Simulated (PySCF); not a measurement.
**Geometry relaxation of C2H6OZn**

System: C2H6OZn.
Method: PBE0-D3(BJ)/def2-SVPD geometry optimisation, gas phase (PySCF 2.14.0).

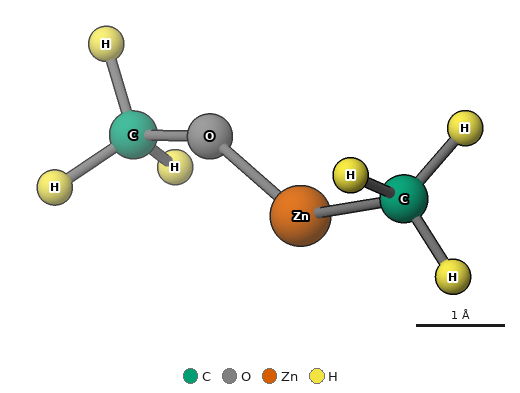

**Figure 1.** The starting structure (ball-and-stick view, seen at a tilt). Sticks mark near contacts.

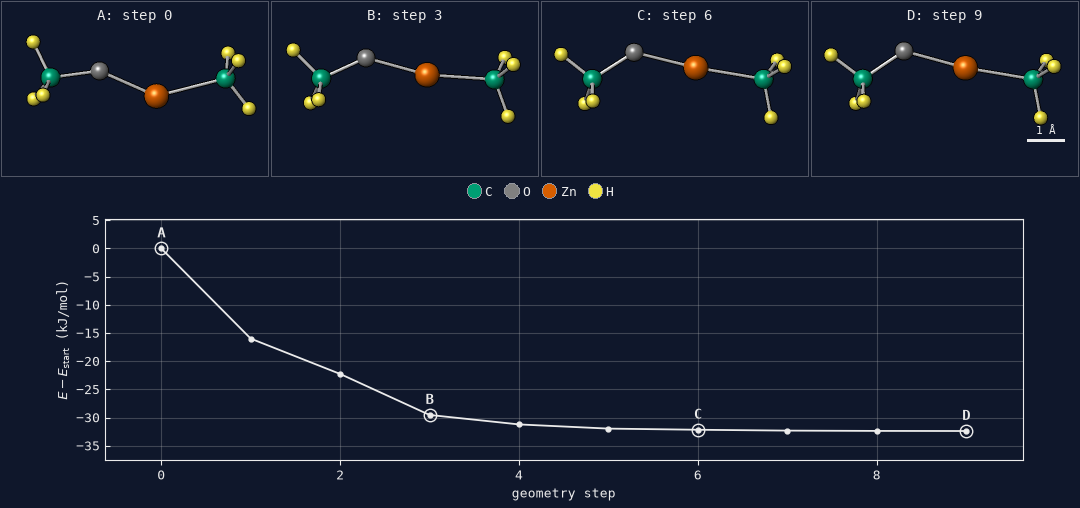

**Figure 2.** Frames of the relaxation (ball-and-stick view, seen on its broad side) above the curves, on which the letters mark them (steps are counted from 0).

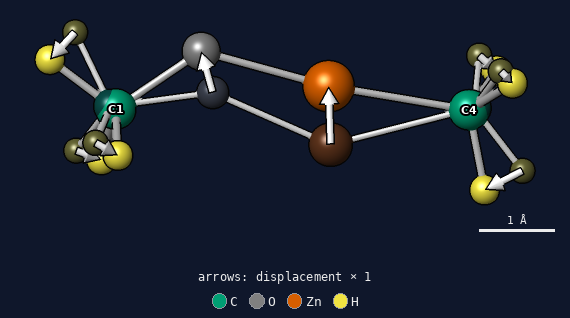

**Figure 3.** Start (faint) and end (solid) with the displacements as white arrows, at true length (ball-and-stick view, seen on its broad side). The two geometries are laid on each other by the best rigid fit. The energy falls by 32.4 kJ/mol in 9 geometry steps. Largest force component: 1.7 eV/Å at the start, 0.021 eV/Å at the end. The atom that moves furthest after the best rigid fit is Zn3 (0.78 Å). By element the largest moves are Zn 0.78 Å, H 0.57 Å, O 0.57 Å, C 0.08 Å. Among the contacts that change: Zn3–C4 1.996 → 1.922 Å, O2–Zn3 1.738 → 1.783 Å, C4–H10 1.081 → 1.100 Å, C1–H5 1.097 → 1.107 Å. Among the angles that change: O2–Zn3–C4 142.2° → 174.3°, C1–O2–Zn3 148.8° → 131.1°, Zn3–C4–H10 114.2° → 111.1°. (Atoms are counted from 1 in the order of the input.)

The input and output of the run follow.

### The input
```
{"job": {"xc": "PBE0", "basis": "def2-SVPD", "d3": "d3bj", "grid": 2, "kind": "geom"}, "charge": 0, "multiplicity": 1}
C      0.604142     2.174691     0.789931
O      0.277835     0.849870     0.513358
Zn    -0.144708    -0.364106    -0.656212
C     -0.637016    -2.291834    -0.820562
H     -0.214059     2.857995     0.531485
H      1.506518     2.495294     0.255170
H      0.795658     2.258513     1.866663
H      0.111206    -2.880438    -0.302458
H     -1.593652    -2.453613    -0.338027
H     -0.705925    -2.646371    -1.839347
```

The first line tells a small driver script what to run in PySCF; the rest is the geometry in Å.

Launched with:
```bash
OMP_NUM_THREADS=1 python <driver script> task.json out
```

### What the program printed
```
step   0  E = -1933.65554543  max force = 0.033203
step   1  E = -1933.66163766  max force = 0.014200
step   2  E = -1933.66402731  max force = 0.006347
step   3  E = -1933.66679919  max force = 0.008713
step   4  E = -1933.66743908  max force = 0.005395
step   5  E = -1933.66772228  max force = 0.002923
step   6  E = -1933.66780054  max force = 0.002050
step   7  E = -1933.66785787  max force = 0.001386
step   8  E = -1933.66787871  max force = 0.000911
step   9  E = -1933.66788497  max force = 0.000411
optimisation converged
```

### Trajectory as extended XYZ (Å, eV, eV/Å), 10 frames, from step=0 to step=9
```
10
Properties=species:S:1:pos:R:3:forces:R:3 step=0 energy=-52617.44748
C     0.6041    2.1747    0.7899   -0.1764  -0.7261  -0.1516
O     0.2778    0.8499    0.5134    0.3229   1.1111   0.4783
Zn   -0.1447   -0.3641   -0.6562   -0.4209  -1.7074   0.0377
C    -0.6370   -2.2918   -0.8206    0.2616   1.2519  -0.3929
H    -0.2141    2.8580    0.5315   -0.1567   0.2372  -0.0439
H     1.5065    2.4953    0.2552    0.2186   0.1519  -0.1089
H     0.7957    2.2585    1.8667    0.0674   0.1709   0.2095
H     0.1112   -2.8804   -0.3025    0.4312  -0.2277   0.2803
H    -1.5937   -2.4536   -0.3380   -0.5006  -0.0155   0.2643
H    -0.7059   -2.6464   -1.8394   -0.0472  -0.2463  -0.5728
10
Properties=species:S:1:pos:R:3:forces:R:3 step=1 energy=-52617.61325
C     0.6105    2.1996    0.7924   -0.0832  -0.3307  -0.0944
O     0.2939    0.8594    0.6343    0.0416   0.1700  -0.0623
Zn   -0.1458   -0.4388   -0.4924   -0.1402  -0.6980   0.3581
C    -0.6446   -2.3119   -0.8459    0.1583   0.7302  -0.1612
H    -0.2200    2.8618    0.4941   -0.0334   0.1038  -0.0168
H     1.5033    2.4905    0.2131    0.0654   0.0777  -0.0351
H     0.8252    2.3868    1.8574    0.0284   0.1108   0.0405
H     0.0967   -2.9543   -0.3593    0.1162  -0.0973   0.0821
H    -1.6216   -2.5064   -0.3918   -0.1514  -0.0291   0.0818
H    -0.6974   -2.5867   -1.9019   -0.0019  -0.0375  -0.1926
10
Properties=species:S:1:pos:R:3:forces:R:3 step=2 energy=-52617.67828
C     0.6072    2.1889    0.7862   -0.0426  -0.1220  -0.1400
O     0.2958    0.8420    0.7033    0.0416   0.1501   0.0032
Zn   -0.1478   -0.4844   -0.3881   -0.0239  -0.2168   0.3264
C    -0.6411   -2.2972   -0.8476    0.0371   0.2348  -0.1647
H    -0.2271    2.8368    0.4583   -0.0041   0.0261  -0.0020
H     1.4926    2.4578    0.1802    0.0134   0.0223  -0.0045
H     0.8351    2.4522    1.8343    0.0007   0.0069   0.0030
H     0.0957   -2.9729   -0.3887   -0.0196  -0.0478  -0.0112
H    -1.6280   -2.5144   -0.4135   -0.0032  -0.0470  -0.0086
H    -0.6824   -2.5089   -1.9243    0.0007  -0.0065  -0.0016
10
Properties=species:S:1:pos:R:3:forces:R:3 step=3 energy=-52617.75371
C     0.5973    2.1621    0.7600    0.0385   0.2511  -0.1525
O     0.3073    0.8192    0.8873   -0.0017  -0.0875   0.1285
Zn   -0.1428   -0.5778   -0.1059    0.1002   0.3736   0.1438
C    -0.6298   -2.2563   -0.8393   -0.1213  -0.4480  -0.1299
H    -0.2524    2.7544    0.3626    0.0249  -0.0560   0.0208
H     1.4628    2.3595    0.0946   -0.0387  -0.0389   0.0326
H     0.8505    2.5927    1.7468   -0.0132  -0.0528  -0.0119
H     0.0803   -3.0229   -0.4825   -0.0991   0.0268  -0.0734
H    -1.6350   -2.5406   -0.4826    0.0985  -0.0154  -0.0684
H    -0.6382   -2.2902   -1.9409    0.0119   0.0471   0.1105
10
Properties=species:S:1:pos:R:3:forces:R:3 step=4 energy=-52617.77112
C     0.5948    2.1554    0.7505    0.0289   0.2089  -0.1512
O     0.3145    0.8188    0.9606    0.0077  -0.0700   0.1815
Zn   -0.1371   -0.5994   -0.0027    0.0290   0.1628  -0.0423
C    -0.6275   -2.2486   -0.8333   -0.0627  -0.2774  -0.0121
H    -0.2628    2.7173    0.3282    0.0157  -0.0441   0.0202
H     1.4513    2.3176    0.0652   -0.0263  -0.0322   0.0277
H     0.8558    2.6456    1.7067   -0.0142  -0.0590  -0.0049
H     0.0700   -3.0464   -0.5266   -0.0569   0.0412  -0.0446
H    -1.6379   -2.5551   -0.5150    0.0652   0.0146  -0.0410
H    -0.6211   -2.2052   -1.9336    0.0136   0.0552   0.0668
10
Properties=species:S:1:pos:R:3:forces:R:3 step=5 energy=-52617.77883
C     0.5911    2.1456    0.7404    0.0074   0.0715  -0.0736
O     0.3201    0.8171    1.0234    0.0061  -0.0554   0.1503
Zn   -0.1320   -0.6118    0.0714   -0.0165   0.0062  -0.1254
C    -0.6241   -2.2398   -0.8256   -0.0029  -0.0554   0.0591
H    -0.2746    2.6778    0.3004    0.0003  -0.0078   0.0044
H     1.4408    2.2743    0.0420   -0.0022  -0.0073   0.0051
H     0.8566    2.6773    1.6715   -0.0016  -0.0051  -0.0010
H     0.0645   -3.0572   -0.5635    0.0052   0.0103  -0.0053
H    -1.6382   -2.5582   -0.5411   -0.0028   0.0138  -0.0037
H    -0.6042   -2.1252   -1.9189    0.0069   0.0291  -0.0099
10
Properties=species:S:1:pos:R:3:forces:R:3 step=6 energy=-52617.78096
C     0.5890    2.1391    0.7382   -0.0065  -0.0103  -0.0390
O     0.3213    0.8137    1.0509    0.0086  -0.0177   0.1054
Zn   -0.1305   -0.6126    0.0903   -0.0204  -0.0284  -0.1005
C    -0.6222   -2.2347   -0.8235    0.0141   0.0324   0.0470
H    -0.2799    2.6583    0.2906   -0.0041   0.0078  -0.0015
H     1.4364    2.2529    0.0353    0.0064   0.0050  -0.0029
H     0.8559    2.6886    1.6580    0.0009   0.0051   0.0011
H     0.0657   -3.0563   -0.5768    0.0175  -0.0028   0.0066
H    -1.6378   -2.5550   -0.5496   -0.0170   0.0057   0.0065
H    -0.5979   -2.0941   -1.9135    0.0005   0.0033  -0.0226
10
Properties=species:S:1:pos:R:3:forces:R:3 step=7 energy=-52617.78251
C     0.5865    2.1305    0.7381   -0.0117  -0.0547  -0.0005
O     0.3208    0.8085    1.0756    0.0068   0.0135   0.0375
Zn   -0.1299   -0.6089    0.0963   -0.0115  -0.0290  -0.0365
C    -0.6199   -2.2274   -0.8237    0.0164   0.0712   0.0041
H    -0.2841    2.6405    0.2837   -0.0039   0.0118  -0.0045
H     1.4331    2.2328    0.0327    0.0071   0.0087  -0.0058
H     0.8538    2.6948    1.6485    0.0025   0.0121   0.0006
H     0.0703   -3.0492   -0.5850    0.0134  -0.0089   0.0109
H    -1.6362   -2.5484   -0.5538   -0.0136  -0.0040   0.0091
H    -0.5945   -2.0733   -1.9124   -0.0054  -0.0208  -0.0149
10
Properties=species:S:1:pos:R:3:forces:R:3 step=8 energy=-52617.78308
C     0.5852    2.1257    0.7401   -0.0076  -0.0395   0.0055
O     0.3191    0.8052    1.0852    0.0036   0.0177   0.0054
Zn   -0.1303   -0.6044    0.0916   -0.0018  -0.0108   0.0040
C    -0.6184   -2.2223   -0.8264    0.0079   0.0468  -0.0218
H    -0.2850    2.6338    0.2824   -0.0014   0.0070  -0.0025
H     1.4324    2.2246    0.0348    0.0035   0.0057  -0.0030
H     0.8520    2.6958    1.6471    0.0010   0.0057   0.0005
H     0.0745   -3.0416   -0.5857    0.0039  -0.0059   0.0078
H    -1.6339   -2.5441   -0.5530   -0.0039  -0.0059   0.0059
H    -0.5956   -2.0727   -1.9161   -0.0052  -0.0208  -0.0019
10
Properties=species:S:1:pos:R:3:forces:R:3 step=9 energy=-52617.78325
C     0.5845    2.1235    0.7422   -0.0008  -0.0075   0.0017
O     0.3172    0.8039    1.0881   -0.0002   0.0066  -0.0036
Zn   -0.1310   -0.6013    0.0869    0.0026   0.0027   0.0133
C    -0.6175   -2.2192   -0.8296   -0.0001   0.0093  -0.0211
H    -0.2845    2.6327    0.2826    0.0004   0.0004   0.0000
H     1.4330    2.2223    0.0380   -0.0003   0.0005   0.0003
H     0.8504    2.6951    1.6486   -0.0002   0.0001   0.0002
H     0.0774   -3.0361   -0.5848   -0.0018  -0.0007   0.0028
H    -1.6315   -2.5426   -0.5514    0.0024  -0.0027   0.0018
H    -0.5980   -2.0783   -1.9205   -0.0020  -0.0086   0.0047
```

### Summary

| quantity | value |
| --- | --- |
| outcome | converged |
| total energy | −1933.667885 hartree |
| dipole moment | 1.63 D |
| point group | C1 |
| hardware | 1 CPU thread, shared host |
| wall time | 2.6 min |
| peak memory | 0.63 GiB |

Hardware: one thread of Arm Neoverse N1. The machine was shared with other jobs.
